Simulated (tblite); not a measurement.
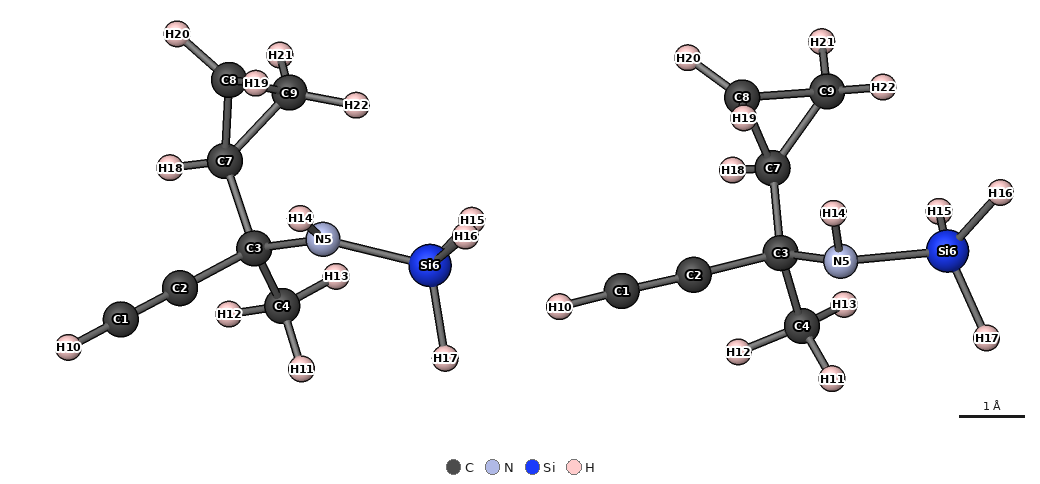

Two geometries of C7H13NSi, drawn at one scale. One is the start of a relaxation, the other its converged end. A ball-and-stick model, seen face on.

All numbers below come from GFN2-xTB geometry optimisation, gas phase (tblite). 

**Which one is relaxed?**

The left one is the relaxed one. The energy falls by 109.9 kJ/mol in 151 geometry steps. The largest move after the best rigid fit is that of H16, 1.11 Å. Largest moves by element: H 1.11 Å, C 0.60 Å, Si 0.46 Å, N 0.37 Å. Among the contacts that change: C4–Si6 2.898 → 3.119 Å, N5–Si6 1.785 → 1.712 Å, C3–C7 1.471 → 1.535 Å, N5–H14 1.064 → 1.007 Å. Among the angles between lasting bonds that change: C3–N5–Si6 108.9° → 130.1°, Si6–N5–H14 107.0° → 118.4°, C3–C7–C8 112.6° → 122.0°. Among other motions, torsion angles change about C3–C4 by about 30°, C3–C7 by about 25°. The run took 1.4 s on 1 thread of Arm Neoverse V1, with other jobs on the host.
